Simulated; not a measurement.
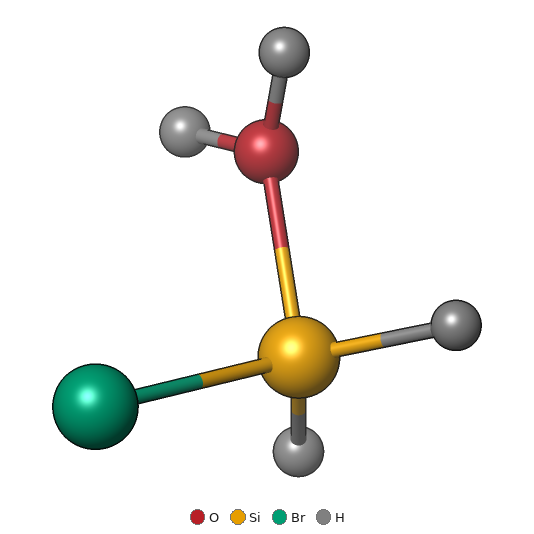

(Drawn from a calculation with the program.)

Rendered structure (ball-and-stick style).

Charge +1, singlet.

**Count the atoms of each element.**

BrH4OSi(+), 7 atoms: 1 bromine, 4 hydrogen, 1 oxygen and 1 silicon.

**Does it have rings?**

It has no ring.

**How many sets of symmetry-equivalent atoms are there?**

5: 1 O, 1 Si, 1 Br, 2 H, 2 H.

**How many bonds of each kind are drawn?**

2 O–H, 2 Si–H, 1 O–Si, 1 Br–Si.

**What is its SMILES?**

[OH2+][SiH2]Br

The PBE0-D4/def2-TZVP relaxation behind this (7 atoms in its input) needed 94 s of wall time on 2 threads of Arm Neoverse V1. The host was shared with other jobs. The program was a development build.
